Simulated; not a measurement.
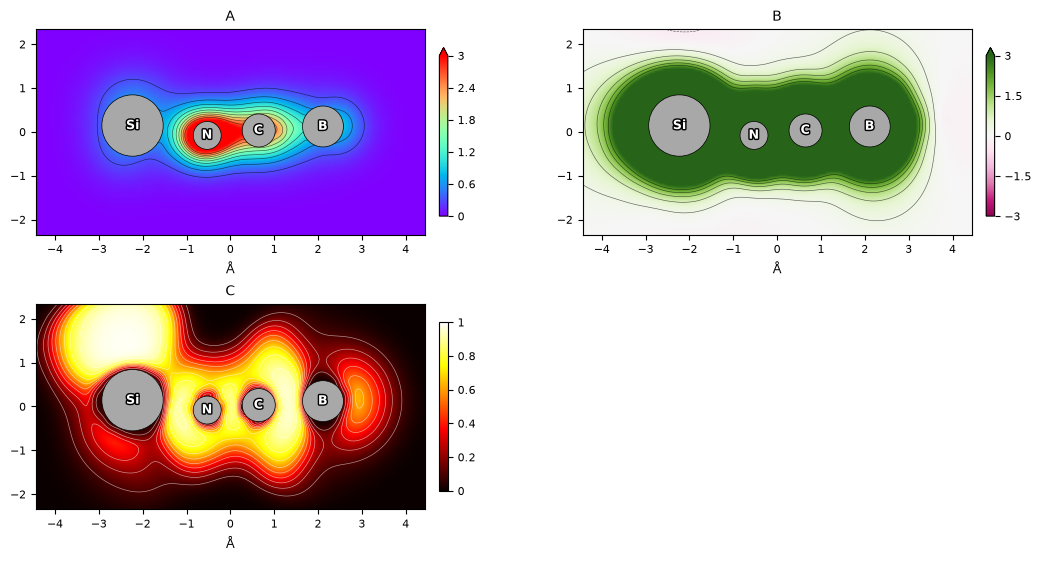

CH₄BNSi: 3 fields on the plane of atoms C2, N3 and Si4, with unlabelled colour scales. Grey discs cover the atomic cores.

Geometry: PBE0-D4/def2-TZVP.

Theory: RKS PBE0-D4/def2-TZVPP.

### The panels show electron density, electron localisation function and electrostatic potential in some order. Assign them.

Panel A: electron density. Panel B: electrostatic potential (strongly positive close to the atoms and fading to about zero outside). Panel C: electron localisation function. From the grid: C–N (1.18 Å): ρ is about 3.4 e/Å³ halfway; the ELF peaks at about 0.90 between the atoms: a short, multiple covalent bond. C–B (1.47 Å): the density is about 1.6 e/Å³ at the midpoint; the ELF peaks at about 0.95 between the atoms; localised, covalent bonding.

Time and hardware: the PBE0-D4/def2-TZVPP run behind this (8 atoms in its input) took 4.1 s (wall time) on 2 threads of Intel Xeon Platinum 8259CL. The host was shared, and the program was a development build.
